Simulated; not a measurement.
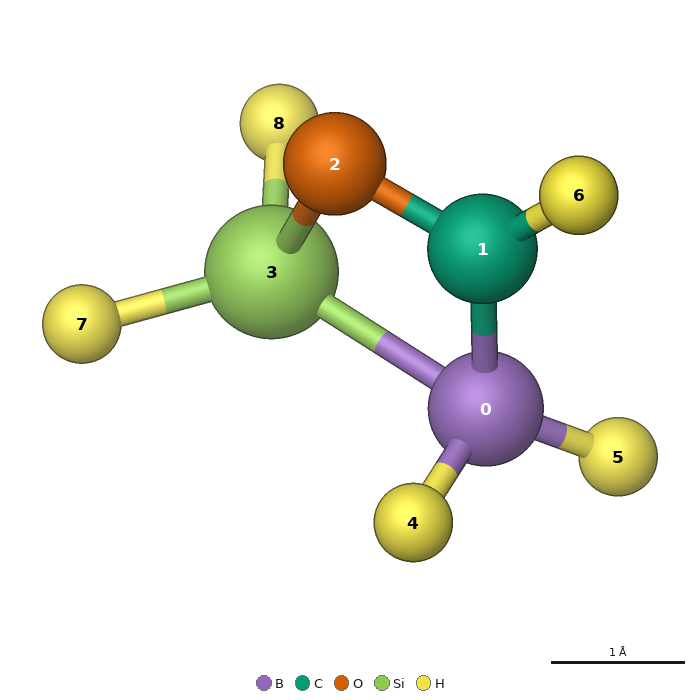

Starting geometry of the run. Atoms are numbered from 0, in the order of the input.

Input:

```yaml
crystal:
  periodic: [false, false, false]
  atoms:
    - {symbol: B, position_ang: [-0.606585, 0.740021, 0.456013]}
    - {symbol: C, position_ang: [0.739778, 0.840591, -0.321168]}
    - {symbol: O, position_ang: [1.060302, -0.269637, -0.886432]}
    - {symbol: Si, position_ang: [-0.165005, -1.184207, 0.084031]}
    - {symbol: H, position_ang: [-1.406489, 0.942590, -0.447526]}
    - {symbol: H, position_ang: [-0.822285, 1.360741, 1.454941]}
    - {symbol: H, position_ang: [1.458296, 1.655391, -0.487925]}
    - {symbol: H, position_ang: [-0.863413, -2.119468, -0.840767]}
    - {symbol: H, position_ang: [0.694002, -2.012322, 0.971734]}
basis:
  gaussian: {orbitals: def2-SVP}
hamiltonian: {xc: {name: revPBE}}
md: {timestep: 2 fs, n_steps: 20, ensemble: nvt_nose_hoover, temperature: 1500, initial_velocities: maxwell_boltzmann, seed: 859}
```

It was started with:

```sh
dft run in.yaml --threads 2 --pin off --events-out ev --progress --plain --max-ram 4352MiB
```

Result (its end):

```
mean field -11709.36133024 eV, -430.3110919961 hartree, gradient 2.1e-5 eV, S^2 0.000000; 1 other end points of the search recorded, 0 dependent functions left out
the calculation of the forces begins
reference -11709.36137168 eV, -430.3110935190 hartree; 19, 19 occupied and 66, 66 virtual orbitals, 941 factors
md step    20: t =    40.00 fs  T =   811.9 K  F+E_penalty+E_count = -11709.36133024 eV  E_kin = 0.734603 eV  conserved = -11708.68264768 eV  (28 SCF iters)
Total energy: -11709.36137168 eV, -430.3110935190 hartree
Atom 0 at    -0.578951     0.743878     0.441242 Å, force    -1.338828    -0.246024    -1.825703 eV/Å
Atom 1 at     0.708585     0.861240    -0.422001 Å, force    -0.499807     2.817113     3.243409 eV/Å
Atom 2 at     1.129812    -0.218900    -0.851879 Å, force     1.690195    -2.594717    -2.228045 eV/Å
Atom 3 at    -0.196060    -1.219341     0.107991 Å, force    -1.875456    -0.893489    -1.477988 eV/Å
Atom 4 at    -1.441872     1.267002    -0.399492 Å, force     0.342834    -0.525478     1.106140 eV/Å
Atom 5 at    -0.530707     1.024353     1.573976 Å, force    -0.147410     0.988426     1.175539 eV/Å
Atom 6 at     1.328656     1.808327    -0.375889 Å, force     0.250459    -0.435247    -1.142616 eV/Å
Atom 7 at    -1.145194    -2.227568    -0.847856 Å, force     1.290375     1.046184     0.827929 eV/Å
Atom 8 at     0.686542    -2.158990     0.843602 Å, force     0.287638    -0.156768     0.321335 eV/Å
Dipole moment:     0.269710    -0.021009    -0.035736 e Å
```

Self-consistency was reached.

Run time: the run behind this (9 atoms in its input) took 25 s of wall time on 2 threads of Intel Xeon 6975P-C. The host was shared, and the program was a development build.
